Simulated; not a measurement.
# Calculations on C$_{2}$H$_{11}$NSi$_{2}$

Part 1: Relaxation

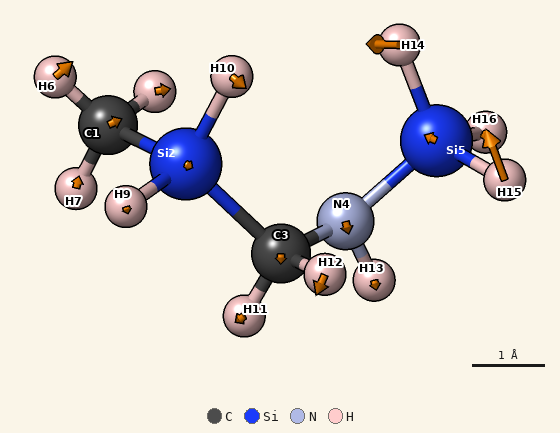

This is a relaxation of C$_{2}$H$_{11}$NSi$_{2}$. The starting structure is drawn; orange arrows show the displacements, at their true length. The two geometries are superimposed by the best rigid fit.

Style: ball-and-stick. Shown at a tilt.

The run was meant to prepare an end point of a later path (torsion) calculation, from a guessed geometry; whether the relaxed structure still is that end point isn't judged here.

All numbers below come from an electronic-structure code, RKS PBE0/def2-SVP. Set-up: no spin polarisation; force threshold 0.015 eV/Å; at most 40 steps.

Question: What happened in the run?

Answer: The energy falls by 0.586 eV in 15 accepted moves (16 points after the start). Largest force component: 3.3 eV/Å at the start, 0.0093 eV/Å at the end. The line search rejected the trial step at point 11 of the run, counted from 0. An H atom moves most after the best rigid fit: 0.80 Å. Largest moves by element: H 0.80 Å, C 0.22 Å, Si 0.20 Å, N 0.20 Å. Some distances before and after: C–H 1.027 → 1.101 Å, H–N 1.078 → 1.015 Å, C–N 1.403 → 1.452 Å, C–H 1.058 → 1.106 Å. Among the angles between lasting bonds that change: Si–N–H 104.4° → 114.2°, N–Si–H 105.4° → 115.1°, N–C–H 107.9° → 113.6°.

Part 2: Relaxation

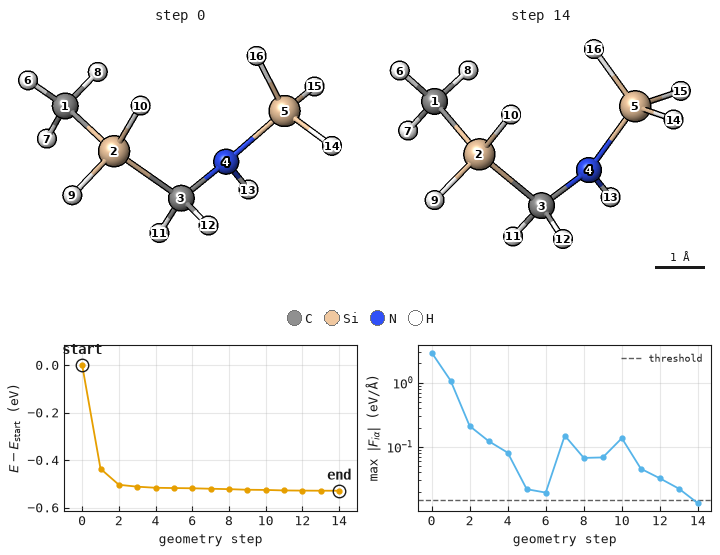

First and last geometry of a relaxation of C₂H₁₁NSi₂, with the history of the run. Style: ball-and-stick. Shown at a tilt.

The run was meant to prepare an end point of a later path (torsion) calculation, from a guessed geometry; whether the relaxed structure still is that end point isn't judged here.

The calculation used RKS PBE0/def2-SVP.

Input
```yaml
crystal:
  periodic: [false, false, false]
  atoms:
    - { symbol: C, position_ang: [-0.6448, -2.2977, -0.2419] }
    - { symbol: Si, position_ang: [0.8539, -1.2483, -0.1634] }
    - { symbol: C, position_ang: [0.5983, 0.4699, -0.9191] }
    - { symbol: "N", position_ang: [-0.4019, 1.2537, -0.3255] }
    - { symbol: Si, position_ang: [-0.4591, 2.0438, 1.1673] }
    - { symbol: H, position_ang: [-0.5336, -3.2398, 0.1525] }
    - { symbol: H, position_ang: [-1.0045, -2.3603, -1.2847] }
    - { symbol: H, position_ang: [-1.4644, -1.7695, 0.3091] }
    - { symbol: H, position_ang: [1.9442, -1.931, -0.8591] }
    - { symbol: H, position_ang: [1.3085, -1.1336, 1.2752] }
    - { symbol: H, position_ang: [0.401, 0.3236, -1.9486] }
    - { symbol: H, position_ang: [1.5883, 1.0422, -0.8401] }
    - { symbol: H, position_ang: [-0.8122, 1.9667, -1.0225] }
    - { symbol: H, position_ang: [0.62697, 3.05665, 1.25449] }
    - { symbol: H, position_ang: [-1.78501, 2.67644, 1.22359] }
    - { symbol: H, position_ang: [-0.3348, 1.06543, 2.29451] }
basis:
  gaussian: { orbitals: def2-SVP }
hamiltonian:
  xc: pbe0
relax:
  f_tol: 0.015
  max_steps: 40
```

Command:
```bash
dft run input.yaml --threads 2 --pin off --max-ram 3072MiB --backend cpu --events-out ev --progress --plain --runs-dir out
```

**Did the run converge, and what did it change?**

It converged. The largest move after the best rigid fit is that of H14, 0.76 Å. Largest moves by element: H 0.76 Å, Si 0.22 Å, C 0.22 Å, N 0.20 Å. Among the contacts that change: C1–H6 1.027 → 1.101 Å, N4–H13 1.078 → 1.015 Å, C3–N4 1.403 → 1.452 Å, C3–H11 1.058 → 1.106 Å. Among the angles between lasting bonds that change: Si5–N4–H13 104.4° → 114.2°, N4–C3–H12 107.9° → 113.6°, N4–Si5–H14 110.2° → 115.2°. After 14 geometry steps the energy has fallen by 0.529 eV. The largest force component goes from 3 to 0.013 eV/Å.

Part 3: Path

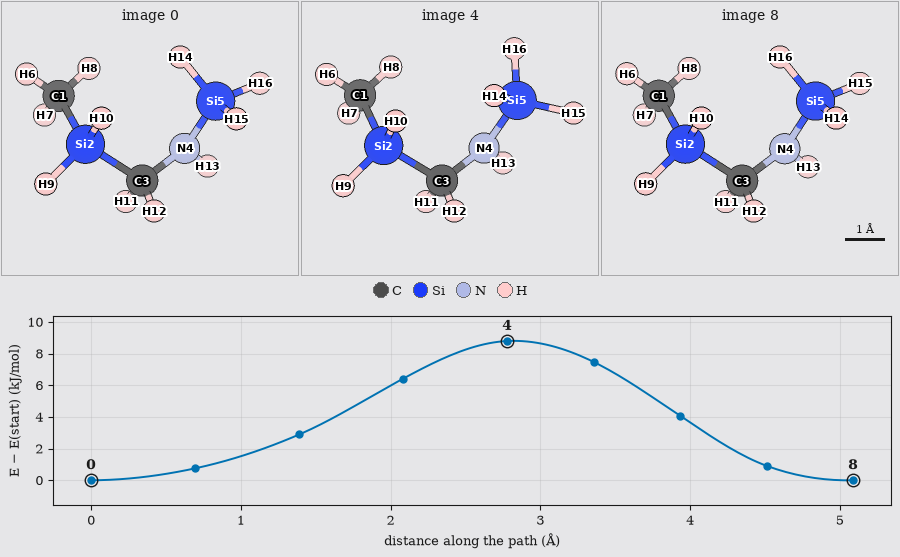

NEB run on C2H11NSi2. Images are numbered from 0 (start) to 8 (end). Style: ball-and-stick. Shown face on.

Computed with an electronic-structure code, RKS PBE0/def2-SVP. Set-up: 7 movable images; climbing image; force threshold 0.05 eV/Å; iteration limit 36; starting path by image-dependent pair potential.

### Describe the mechanism and the energy profile.

The motion is a rotation about the N4–Si5 bond by about 120°. No bond forms or breaks between the ends. Bond angles that change up to the highest image, for instance: N4–Si5–H16 105.8° → 113.0°, N4–Si5–H15 115.1° → 111.6°. The two ends have the same energy, and the highest point, image 4, lies 8.8 kJ/mol above the start. The band converged in 6 iterations. The largest component of the band force went from 1.2 to 0.05 eV/Å. The climbing image converged on the top of the path. Its vibrational analysis gives 2 imaginary modes over 30i cm⁻¹, so it isn't confirmed as a transition state.

Cost: 3.3 min on 2 threads of Arm Neoverse V2 (shared host), peak memory 0.35 GiB.
